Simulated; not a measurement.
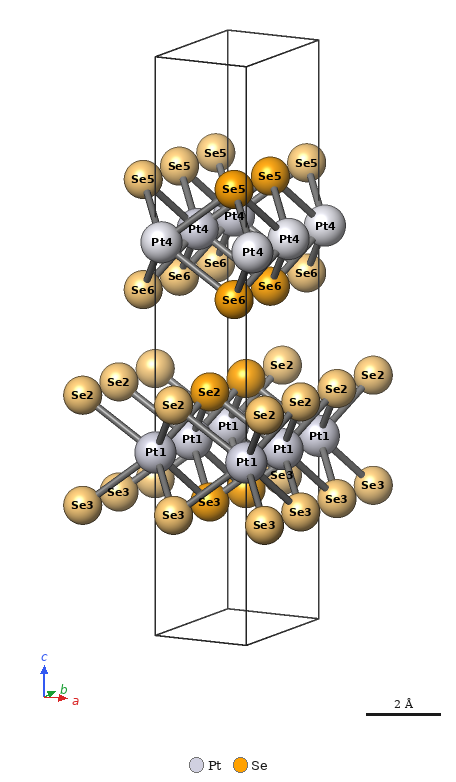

**Figure 1.** The structure (ball-and-stick view of the 1 × 2 repeat of the cell, with the vacuum cut short, seen slightly off an axis; neighbours outside the cell are drawn fainter; atoms are numbered from 1 in the order of the input). An atom can appear more than once, as a periodic image.

## Single-point calculation of PtSe₂

System: PtSe₂ (slab, 6 atoms in the cell).
Method: DFT PBE+D3(BJ), scalar-relativistic, plane waves, PAW, PAW set soft_1, no spin polarisation.

Figures and captions count atoms from 1; the log counts them from 0 in places.

### The input
```yaml
crystal:
  lattice:
    - [3.5659183294, 0.0, 0.0]
    - [-1.7829591647, 3.0881758611, 0.0]
    - [0.0, 0.0, 23.5292622539]
  atoms:
    - { symbol: Pt, position: [0.0, 0.0, 0.2553125338] }
    - { symbol: Se, position: [0.3333333333, 0.6666666667, 0.3193738523] }
    - { symbol: Se, position: [0.3333333333, 0.6666666667, 0.1912512152] }
    - { symbol: Pt, position: [1.1111111111, 0.8888888889, 0.5028609296] }
    - { symbol: Se, position: [0.7777777778, 0.2222222222, 0.5669222481] }
    - { symbol: Se, position: [0.7777777778, 0.2222222222, 0.4387996111] }
basis:
  ecutwfc: 420
kpoints:
  mp_grid: { grid: [9, 9, 1] }
hamiltonian:
  xc: pbe
  pseudopotentials: { kind: paw, paw: { folder: soft_1 } }
  dispersion: d3bj
scf:
  occupations: { method: gaussian, width: 0.1 }
output:
  forces: true
  eigenvalues: true
  write_density: true
  write_potential: true
  elf: true
  volumetric_format: npy
efield:
  axis: 3
  dipole_correction: true
  ramp_width: 0.04
```

Run as:
```bash
dft run input.yaml --threads 2 --pin off --max-ram 6144MiB --backend cpu --events-out ev --progress --plain --runs-dir out
```

### The program's output
```
Engine: dft, aarch64-unknown-linux-gnu
Pseudopotentials: kind: paw
Pseudopotential: Pt, paw, valence charge 18, recommended cutoff 420 eV (normal), [file]
Pseudopotential: Se, paw, valence charge 16, recommended cutoff 420 eV (normal), [file]
Functional definition: PBE
  parameter kappa = 0.804
  parameter beta = 0.06672455060314922
  exchange = pbe_x(kappa = kappa, mu = beta*pi^2/3)
  correlation = pbe_c(beta = beta)
Crystal: 6 atoms, lattice volume = 259.109 Å³
Basis set: ecut = 420 eV, 5017 PW (Γ), exchange–correlation on 48×48×320 points (8 copies of the dense FFT grid, shifted against one another)
Bands: 60, of which v1, the nominal top of the filled ones, is band 50 counted from 1 (49 counted from 0)
Symmetry: 2 space group operations
k-points: 25 of 81 (time reversal used)
Non-local potential: Pt, projectors of the file, l = 0: 3, l = 1: 2, l = 2: 2, l = 3: 1
Non-local potential: Se, projectors of the file, l = 0: 2, l = 1: 2, l = 2: 3, l = 3: 1
PAW form: soft (Blöchl's): semilocal exchange-correlation on the pseudo side does not see the compensation charge
PAW one-centre angular grid: Pt, 590 points (default); XC on 64 Gauss nodes
PAW one-centre angular grid: Se, 590 points (default); XC on 64 Gauss nodes
Initial density: superposition of atomic densities (neutral atoms: chi_scale 0, normalization atom)
Initial wavefunctions: pseudopotential atomic-orbital guess
Functional: x = pbe(κ = 0.804, μ = 0.2195149727645171), c = pbe(β = 0.06672455060314922)
SCF iter   1: F=—  HF=-46928.867387 eV  |F-HF|=—  |Δ(HF+E_count)|=         —  Δρ=4.52e-2  dr2=5.92e0  ethr=3.10e-3  p=0.000 e·Å  D=2.20e-6 V/Å  ΔV_dip=-0.00 eV  dr2_dipole=1.10e-6  V_vac-E_F(+/−)=4.57/4.57 eV  ⟨swp⟩=7.8  Hψ=5902  notcnv=0  defer=14
efield: sawtooth ramp at fractional position 0.8591 (placed from the atoms, in the widest stretch of the axis that holds none; the zero of the levels goes with the place), width 0.0400; the density the first Hamiltonian is built on has a dipole p = 0.000 e·Å; the dipole correction subtracts the counter field D = 2.20e-6 V/Å, which shifts the + side's vacuum level by -0.00 eV against the − side's; the planar-averaged density in the ramp window peaks in size at 3.0e-6 e/Å³
preconditioner: auto → LDOS  [metal: Δε(μ)=0.055 eV  Ē_g=9.103 eV  σ=0.100 eV  W_gap=0.29  n_scr=70 (ndim 8)  ℏωp=15.3 eV  f_vac=0.496  D(μ)=3.10/eV (n_scr^D=10)  β→1.0]
SCF iter   2: F=—  HF=-46928.243763 eV  |F-HF|=—  |Δ(HF+E_count)|=   6.24e-1  Δρ=2.36e-2  dr2=1.36e0  ethr=3.10e-3  p=0.001 e·Å  D=5.48e-4 V/Å  ΔV_dip=-0.01 eV  dr2_dipole=5.83e-4  V_vac-E_F(+/−)=4.80/4.82 eV  ⟨swp⟩=2.9  Hψ=3173  notcnv=0  defer=80
SCF iter   3: F=—  HF=-46927.849918 eV  |F-HF|=—  |Δ(HF+E_count)|=   3.94e-1  Δρ=5.48e-3  dr2=1.00e-1  ethr=1.36e-3  p=0.000 e·Å  D=2.62e-4 V/Å  ΔV_dip=-0.01 eV  dr2_dipole=6.24e-5  V_vac-E_F(+/−)=4.82/4.83 eV  ⟨swp⟩=2.1  Hψ=2917  notcnv=0  defer=85
SCF iter   4: F=—  HF=-46927.823167 eV  |F-HF|=—  |Δ(HF+E_count)|=   2.68e-2  Δρ=1.07e-3  dr2=6.18e-3  ethr=1.00e-4  p=-0.000 e·Å  D=-8.31e-5 V/Å  ΔV_dip=0.00 eV  dr2_dipole=1.85e-7  V_vac-E_F(+/−)=4.76/4.76 eV  ⟨swp⟩=2.6  Hψ=2908  notcnv=0  defer=86
SCF iter   5: F=—  HF=-46927.822342 eV  |F-HF|=—  |Δ(HF+E_count)|=   8.25e-4  Δρ=2.11e-4  dr2=8.28e-5  ethr=6.18e-6  p=-0.000 e·Å  D=-4.33e-6 V/Å  ΔV_dip=0.00 eV  dr2_dipole=2.13e-9  V_vac-E_F(+/−)=4.77/4.77 eV  ⟨swp⟩=2.0  Hψ=1822  notcnv=0  defer=86
SCF iter   6: F=—  HF=-46927.822485 eV  |F-HF|=—  |Δ(HF+E_count)|=   1.42e-4  Δρ=3.67e-5  dr2=5.99e-6  ethr=8.28e-8  p=-0.000 e·Å  D=-1.11e-5 V/Å  ΔV_dip=0.00 eV  dr2_dipole=2.82e-8  V_vac-E_F(+/−)=4.77/4.77 eV  ⟨swp⟩=2.4  Hψ=2675  notcnv=0  defer=86
SCF iter   7: F=—  HF=-46927.822486 eV  |F-HF|=—  |Δ(HF+E_count)|=   1.45e-6  Δρ=7.18e-6  dr2=1.46e-7  ethr=5.99e-9  p=0.000 e·Å  D=2.84e-7 V/Å  ΔV_dip=-0.00 eV  dr2_dipole=2.22e-9  V_vac-E_F(+/−)=4.77/4.77 eV  ⟨swp⟩=2.1  Hψ=2094  notcnv=0  defer=86
SCF iter   8: F=-46927.822486 eV  HF=-46927.822486 eV  |F-HF|=6.69e-10  |Δ(HF+E_count)|=   1.28e-7  Δρ=1.82e-6  dr2=1.34e-8  ethr=1.00e-10  p=0.000 e·Å  D=1.11e-6 V/Å  ΔV_dip=-0.00 eV  dr2_dipole=3.84e-12  V_vac-E_F(+/−)=4.77/4.77 eV  ⟨swp⟩=19.4  Hψ=12851  notcnv=0
SCF 1 converged in 8 iterations: F = -46927.822486 eV  dr2 = 1.34e-8
  greatest PAW one-centre occupation: 1.000 electrons in one spin orbital (limit 2), on the Pt atom at site 0 (counted from 0), in its partial waves of l = 0
```

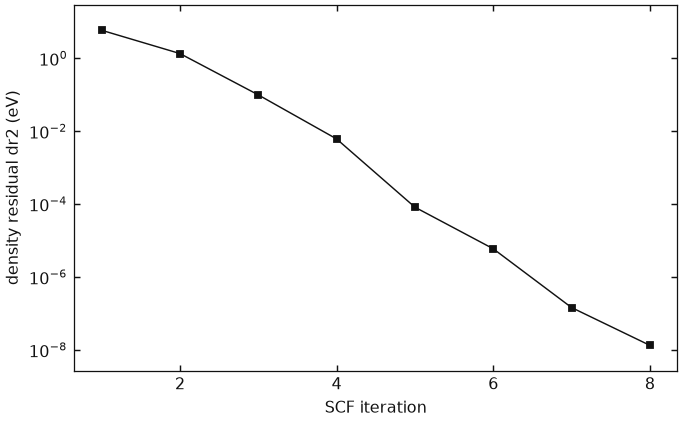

**Figure 2.** Convergence of the self-consistent field: density residual dr2 against the SCF iteration. The residual falls at every step.

```
WARN: The output density's exchange-correlation potential varies sharply where the density is thin. Do not read a vacuum level from v_tot or v_xc, or from such a field of the output density. On a cell that repeats whose density bears no net charge and no dipole along the vacuum's axis use v_es (v_loc + v_h of the components); under efield.dipole_correction with no amplitude use v_es + v_field, which holds any external_charges[].barrier, or the levels of the report's work_function block, which leave it out; under a non-zero efield.amplitude the vacuum is tilted and has no level; on a cell that repeats and bears such a dipole with no correction it is tilted too, and efield.dipole_correction with no amplitude gives each side of its ramp a level where efield: is served; in a cell that repeats whose density bears a net charge (total_charge, or a fill off its count) it is curved and has none; of a slab under crystal.periodic whose density bears no net charge use v_es, which has a level on each side, short of where the two are joined; of another it falls or rises all the way out and has none; of a slab beside external_charges read slab_vacuum_level instead, which it has where they leave it neutral. The grid or the basis barely resolves most such structure, and the values can differ between equally converged runs; as a rule a tighter scf.convergence.dr2_threshold does not remove it. Where the density itself ripples (under the LDA too) a higher basis.ecutwfc lessens it. The files hold the spikes' plane waves up to the density's cutoff. Files: v_tot_of_output_density and the like, and their columns of v_z.tsv (output.write_potential); v_xc_of_output_density and the like, and their columns of v_comp_z.tsv (output.write_potential_components). Measured: with its Gaussian average of σ = 0.25 Å subtracted twice, the exchange-correlation potential is over 0.1 eV at 7 of the grid points where the equally averaged density (valence and model cores) is under 1e-3 e/Å³, and 0.124 eV at the most among them, at an averaged density of 1.7e-8 e/Å³. The input density's (outcome.potential() and, of a run that writes arrays, v_tot and v_xc) is over 0.1 eV, so measured, at 1 points of its own thin density, 0.116 eV at the most. See output.write_potential in the manual, Limitations
SCF converged after 8 iterations
Free energy (F): -46927.822486 eV
Harris-Foulkes:  -46927.822486 eV  (|F-HF|=6.69e-10)
Internal energy: -46927.807125 eV  (E = F + TS)
E sigma→0 (E₀):  -46927.814806 eV
Entropy (-TS):   -0.015361 eV (-2.560 meV/atom)
Fermi energy:    3.526935 eV
Dipole field:    D = -0.000001 V/Å  (p = -0.000002 e·Å, saw-weighted, corrected)
Work function:   Φ+ = 4.7707 eV   Φ− = 4.7707 eV
Levels:          The Fermi level and band energies are counted from a zero that moves with the ramp; work functions are not
--- Per-component energies (eV) ---
  E_band       = -2875.113239
  E_kinetic    = 1633.083697
  E_local      = -106134.728383  (includes V_loc(G=0)·N_el)
  E_nonlocal   = -1005.514114
  E_hartree    = 52462.765749
  E_xc         = -802.707876
  E_vxc        = -901.178398  (∫ρ·V_xc dr)
  E_paw        = -27490.432865  (= ΣΔE_a)
  E_vpaw       = -1392.288949  (= ΣTr[D̂ρ^β])
  E_aug_tail   = 0.000663  (compensation charges beyond the density's cutoff)
  E_efield     = 0.000000  (sawtooth field / dipole correction)
  E_vefield    = 0.000000  (∫n·V_field dr)
  E_ewald      = 34411.996071
  E_disp       = -2.270068  (pairwise vdW)
  E_smearing   = -0.015361  (= −TS)
  E_closure    = -0.000000  (closes the sum)
  Σ components = -46927.822486   (vs F -46927.822486, Δ=0.00e0)
--- Forces (eV/Å), atoms counted from 1 ---
  atom   1  Pt    -0.01504866     0.00868835     0.44365811
  atom   2  Se     0.05196895    -0.03000429     0.03899605
  atom   3  Se    -0.00423857     0.00244714    -0.17983782
  atom   4  Pt     0.01504918    -0.00868865    -0.44365322
  atom   5  Se     0.00423860    -0.00244716     0.17982640
  atom   6  Se    -0.05196935     0.03000452    -0.03899912
  max |Σ_I F_I| component: 9.60e-6 eV/Å
--- Band table (eV; the first three rows and the last of 25) ---
  k-point 0: bands = ["-95.4996", "-95.4996", "-49.9088", "-49.9088", "-49.5470", "-49.5470", "-49.5441", "-49.5441", "-45.2462", "-45.2459", "-45.2442", "-45.2426", "-45.2336", "-45.2333", "-45.2167", "-45.2165", "-45.2157", "-45.2154", "-45.0513", "-45.0513", "-45.0511", "-45.0511", "-45.0313", "-45.0313", "-45.0284", "-45.0284", "-45.0221", "-45.0221", "-11.8210", "-11.5753", "-10.3430", "-9.9953", "-3.4553", "-2.6971", "-1.3997", "-1.3792", "-1.3742", "-1.3667", "-0.8166", "-0.8135", "-0.7998", "-0.7959", "0.4528", "0.9567", "1.2774", "2.7342", "3.7823", "4.0603", "4.1259", "4.2419", "4.3234", "4.3348", "4.3866", "4.5005", "6.3035", "6.8377", "7.8453", "7.9874", "9.0559", "9.5304"]
  k-point 1: bands = ["-95.4995", "-95.4995", "-49.9086", "-49.9086", "-49.5481", "-49.5481", "-49.5456", "-49.5456", "-45.2461", "-45.2459", "-45.2441", "-45.2426", "-45.2336", "-45.2333", "-45.2167", "-45.2165", "-45.2156", "-45.2153", "-45.0512", "-45.0512", "-45.0511", "-45.0511", "-45.0313", "-45.0313", "-45.0284", "-45.0284", "-45.0220", "-45.0220", "-11.6973", "-11.4563", "-10.2744", "-9.9456", "-3.3098", "-2.5662", "-1.6093", "-1.5685", "-1.2592", "-1.2511", "-1.0043", "-0.9275", "-0.9194", "-0.9076", "0.4649", "0.8058", "1.4234", "2.4216", "3.6079", "3.7076", "3.7590", "3.9747", "4.0291", "4.1222", "4.2387", "4.2819", "7.0821", "7.3908", "8.0656", "8.2150", "9.2726", "10.1655"]
  k-point 2: bands = ["-95.4994", "-95.4994", "-49.9082", "-49.9082", "-49.5526", "-49.5526", "-49.5479", "-49.5479", "-45.2459", "-45.2458", "-45.2439", "-45.2428", "-45.2335", "-45.2333", "-45.2166", "-45.2165", "-45.2153", "-45.2151", "-45.0511", "-45.0511", "-45.0507", "-45.0507", "-45.0314", "-45.0314", "-45.0284", "-45.0284", "-45.0218", "-45.0218", "-11.3579", "-11.1361", "-10.0891", "-9.8172", "-2.9785", "-2.3461", "-2.0814", "-1.9429", "-1.3720", "-1.2055", "-1.1839", "-1.1448", "-0.9084", "-0.8965", "0.2224", "0.3621", "1.3945", "1.8734", "2.7419", "3.0805", "3.1883", "3.3428", "3.4628", "4.1727", "4.4259", "4.5376", "7.8179", "8.1560", "8.5436", "8.6904", "9.6062", "9.9425"]
  k-point 24: bands = ["-95.4992", "-95.4992", "-49.9075", "-49.9074", "-49.5643", "-49.5643", "-49.5489", "-49.5489", "-45.2457", "-45.2455", "-45.2441", "-45.2424", "-45.2339", "-45.2334", "-45.2156", "-45.2154", "-45.2154", "-45.2151", "-45.0513", "-45.0513", "-45.0500", "-45.0500", "-45.0311", "-45.0311", "-45.0286", "-45.0286", "-45.0214", "-45.0214", "-10.6296", "-10.4019", "-9.7253", "-9.5064", "-3.3454", "-3.2595", "-2.0849", "-1.9983", "-1.7669", "-1.6610", "-1.6360", "-1.5946", "0.0256", "0.1061", "0.1775", "0.4478", "0.5825", "0.9335", "1.6165", "1.7928", "1.9498", "2.1607", "4.1962", "4.5951", "4.6908", "5.0430", "6.3103", "7.0163", "9.2590", "9.3562", "9.4213", "9.9724"]
```

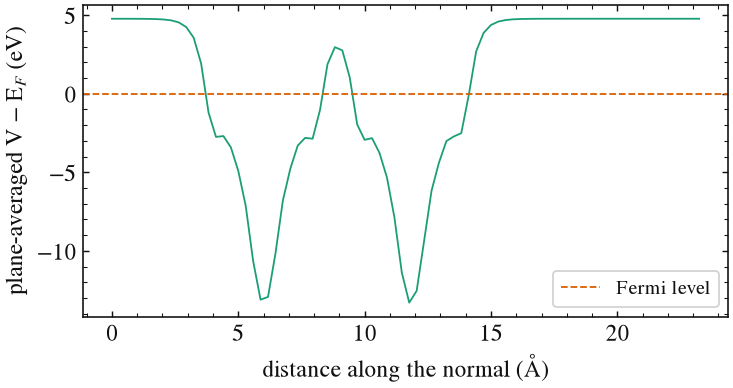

**Figure 3.** Plane average of the electrostatic potential energy of an electron across the cell, from the Fermi level. The vacuum level lies 4.77 eV above the Fermi level.

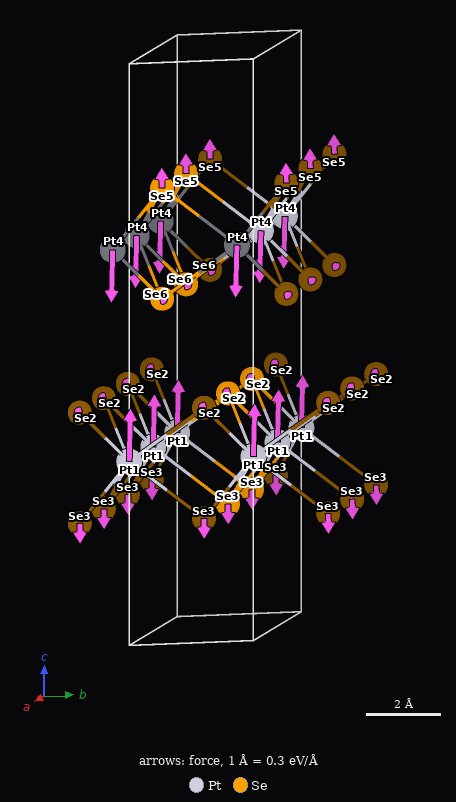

**Figure 4.** Forces on the atoms as pink arrows (ball-and-stick view of the 2 × 1 repeat of the cell, with the vacuum cut short, seen slightly off an axis; neighbours outside the cell are drawn fainter; atoms are numbered from 1 in the order of the input). The largest act on Pt1, Pt4 (0.44 eV/Å); Se3, Se5 (0.18 eV/Å). The geometry is not a stationary point of this energy.

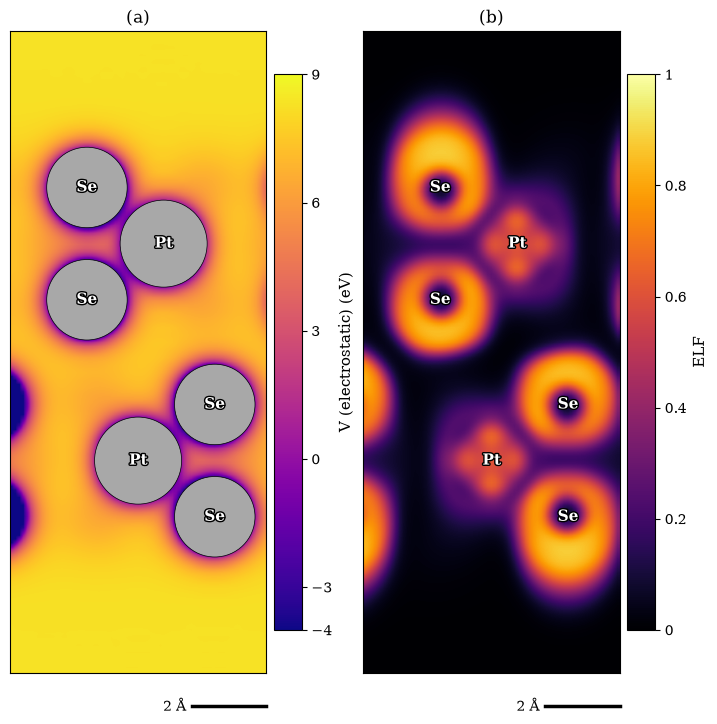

**Figure 5.** (a) electrostatic potential energy of an electron; (b) ELF on the (110) plane of the calculation cell, a cut from vacuum to vacuum. Grey discs, where drawn, cover atomic cores. Atoms in the plane: Pt and Se. Pt–Se (2.55 Å): the ELF is about 0.40 at the midpoint. The strong features right at Pt lie inside the PAW spheres (semicore, d or f shells) and say nothing about bonding. The fields are those of the smooth PAW valence density.

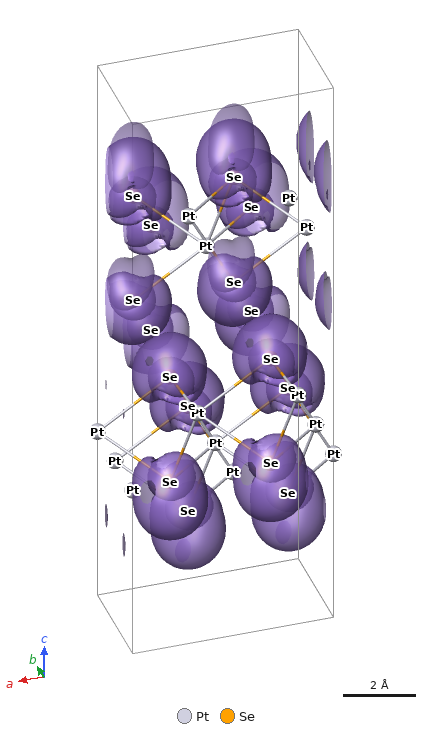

**Figure 6.** Isosurface of the electron localisation function at 0.7 (purple), seen at an oblique angle. Core shells and regions of very low density are left out. Sticks mark near contacts. Along the contacts the grid gives the following. Pt–Se (2.55 Å): the ELF is about 0.40 at the midpoint.

### Summary

- outcome: converged
- electrons treated: 100
- free energy: −46927.8225 eV
- work function, top face: 4.77 eV
- work function, bottom face: 4.77 eV
- Fermi energy: 3.527 eV
- gap on the k-point mesh: none (metallic)
- work function (upper face): 4.77 eV
- largest force (length of the vector): 0.444 eV/Å
- hardware: 2 threads of Arm Neoverse V1, 24 GiB of memory available, shared host
- wall time: 25 s (CPU time 49 s)
- peak memory: 0.64 GiB

### Remarks

The program warns: the exchange-correlation potential is rough where the density is thin. Spin–orbit coupling is left out, which matters for Pt.
